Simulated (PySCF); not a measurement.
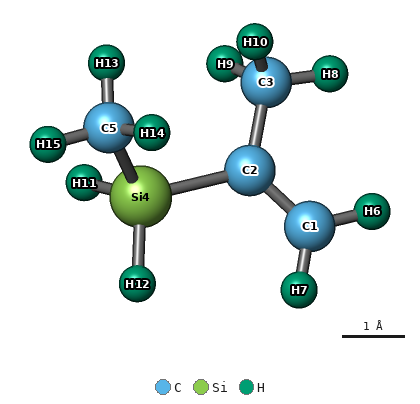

**Figure 1.** The structure as given in the input (ball-and-stick view, seen at a tilt; atoms are numbered from 1 in the order of the input). Bond lengths as drawn: C–C 1.33 to 1.50 Å, C–H 1.08 to 1.09 Å, C–Si 1.89 to 1.90 Å and H–Si 1.47 Å.

C4H10Si: excited-state calculation

The run: excited-state calculation of C4H10Si, SMILES C=C(C)[SiH2]C. Method and program: TDDFT PBE0/def2-TZVP, vertical, gas phase, core orbitals frozen in the response (PySCF 2.14.0).

The geometry comes from this level: GFN2-xTB. It belongs to a series of runs on one base structure; here: PBE0/def2-TZVP; 1 states; conv 1e-08; guess sap.

### Input file
```
{"job": {"kind": "uv", "xc": "PBE0", "basis": "def2-TZVP", "nstates": 1, "ntriplets": 0, "tda": false, "scf": {"conv": 1e-08, "guess": "sap"}}, "charge": 0, "multiplicity": 1}
C     -1.786288    -1.029585    -0.411997
C     -0.866705    -0.324136     0.232310
C     -1.238026     0.918815     0.984721
Si     0.959449    -0.821487     0.255019
C      2.019919     0.614595    -0.397924
H     -2.828987    -0.745408    -0.424803
H     -1.537429    -1.924116    -0.957839
H     -2.310909     1.101257     0.949616
H     -0.931123     0.833417     2.026358
H     -0.724238     1.780615     0.560322
H      1.363073    -1.120670     1.637931
H      1.148076    -2.007204    -0.587855
H      1.956190     1.485501     0.248361
H      1.707022     0.919073    -1.392881
H      3.065562     0.327324    -0.455492
```

The first line tells a small driver script what to run in PySCF; the rest is the geometry in Å.

Launched with:
```bash
OMP_NUM_THREADS=1 python <driver script> task.json out
```

### Output
```
final grid: 110480 points
cycle   1  E = -437.8691299705  dE =  7.217e+00  |g| = 4.603e+00  |ddm| = 9.639e+01
cycle   2  E = -418.8505225109  dE =  1.902e+01  |g| = 9.627e+00  |ddm| = 9.642e+01
cycle   3  E = -443.8364261112  dE = -2.499e+01  |g| = 3.682e+00  |ddm| = 6.299e+00
cycle   4  E = -445.8527283943  dE = -2.016e+00  |g| = 2.301e+00  |ddm| = 3.205e+00
cycle   5  E = -447.4880117122  dE = -1.635e+00  |g| = 7.688e-01  |ddm| = 1.770e+00
cycle   6  E = -447.6316737851  dE = -1.437e-01  |g| = 3.595e-01  |ddm| = 6.943e-01
cycle   7  E = -447.6597916372  dE = -2.812e-02  |g| = 1.439e-01  |ddm| = 2.917e-01
cycle   8  E = -447.6650207674  dE = -5.229e-03  |g| = 3.345e-02  |ddm| = 9.407e-02
cycle   9  E = -447.6652443065  dE = -2.235e-04  |g| = 1.736e-02  |ddm| = 2.991e-02
cycle  10  E = -447.6653240584  dE = -7.975e-05  |g| = 3.183e-03  |ddm| = 1.578e-02
cycle  11  E = -447.6653262905  dE = -2.232e-06  |g| = 6.840e-04  |ddm| = 2.722e-03
cycle  12  E = -447.6653264230  dE = -1.325e-07  |g| = 1.580e-04  |ddm| = 7.512e-04
cycle  13  E = -447.6653264297  dE = -6.641e-09  |g| = 3.376e-05  |ddm| = 1.789e-04
converged SCF energy = -447.6653264297

Static polarisability (au): isotropic 75.034, principal 61.556 74.003 89.543

Singlet excitations
state   eV       nm        f      main configurations
  1   6.6779    185.7   0.00408   H-1->L 0.96
```

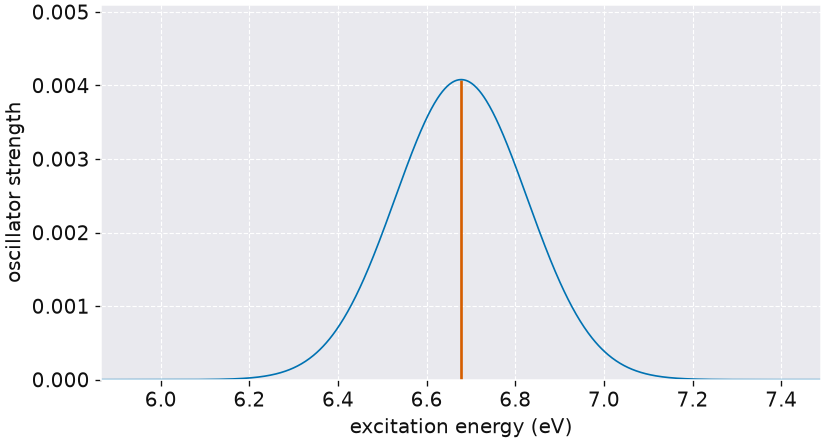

**Figure 2.** Computed excitations as sticks (degenerate states added up, dark ones marked on the axis), with a Gaussian envelope of 0.35 eV full width at half maximum, scaled to the tallest. Of the 1 states the lowest lies at 6.68 eV (f = 0.004); the strongest line is at 6.68 eV, or 186 nm (f = 0.004).

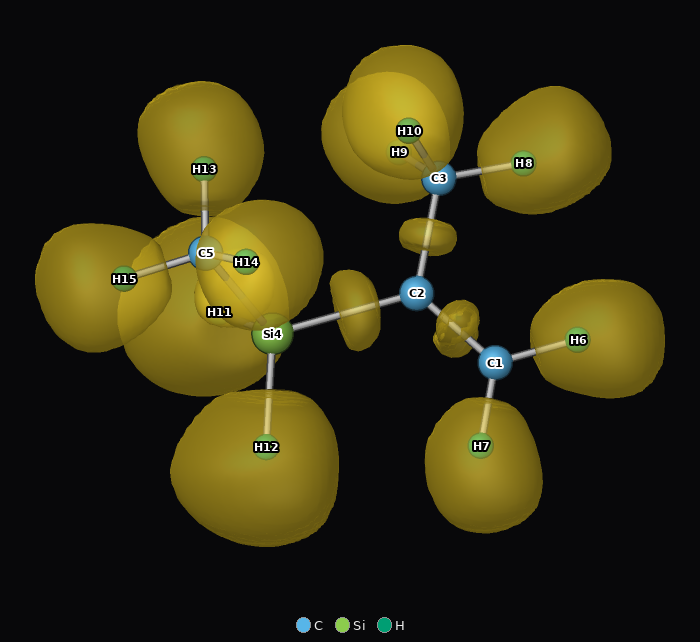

**Figure 3.** Isosurface of the ELF at 0.85 (yellow), seen at a tilt. Only the valence region is drawn (cores and ρ < 0.01 e/Å³ removed). Values along the shortest contacts: C–C (1.33 Å): the ELF peaks at about 0.90 between the atoms (a multiple bond by its length, whose ELF region spreads away from the axis).

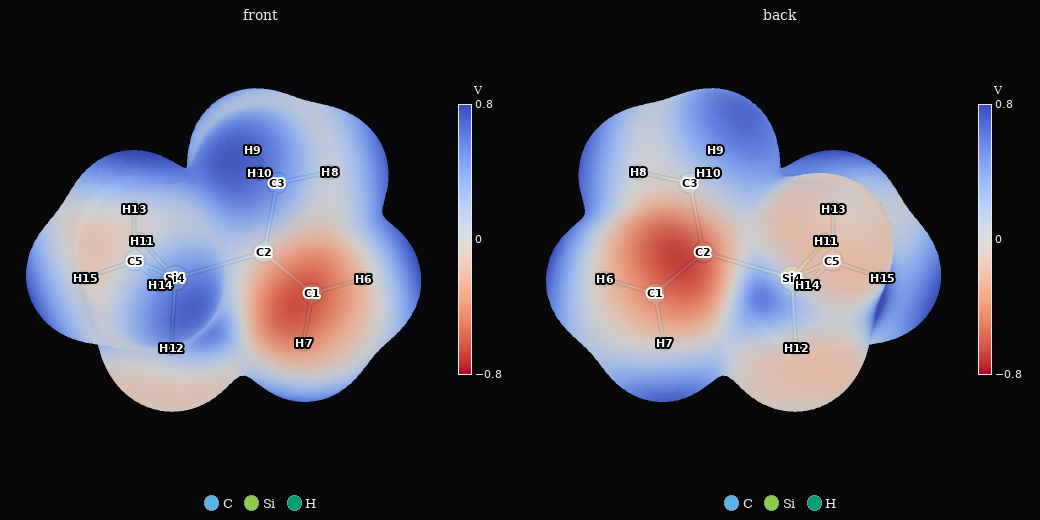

**Figure 4.** The electrostatic potential painted on the density surface at 0.002 e/bohr³, seen at a tilt and from behind; red is negative and blue positive. Its dipole moment is 0.75 D.

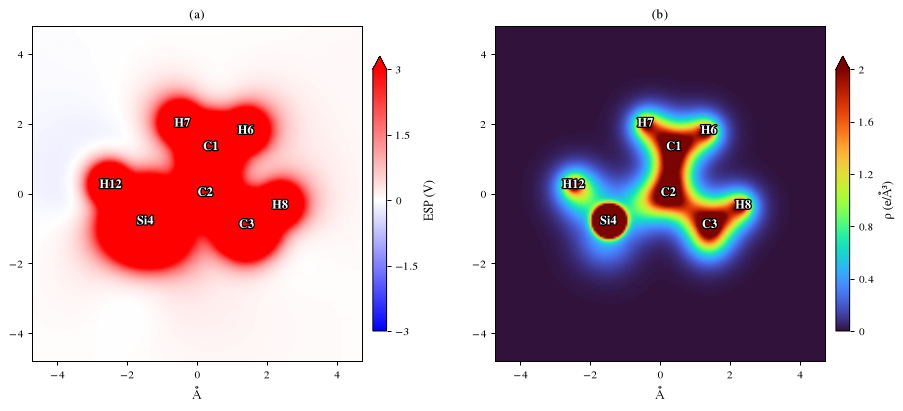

**Figure 5.** (a) molecular electrostatic potential; (b) total electron density on the plane of atoms C2, Si4 and H12. The section cuts through C, Si and H sites. C–C (1.33 Å): ρ at the midpoint is about 2.4 e/Å³. C–H (1.08 Å): ρ at the midpoint is about 2.1 e/Å³. C–C (1.50 Å): ρ at the midpoint is about 1.7 e/Å³. Si–H (1.47 Å): ρ is about 0.84 e/Å³ halfway. The potential has no marked negative region in this plane.

### Key numbers

```tsv
quantity	value
outcome	converged
total energy	−447.665326 hartree
HOMO	−7.44 eV
LUMO	−0.03 eV
dipole moment	0.75 D
mean polarisability	75.03 a.u.
lowest excitation	6.68 eV
hardware	1 CPU thread, shared host
wall time	28 s
peak memory	0.77 GiB
```

Settings chosen away from the usual ones: PBE0/def2-TZVP; 1 states; conv 1e-08; guess sap.

Hardware: one thread of Arm Neoverse V2. The machine was shared with other jobs.
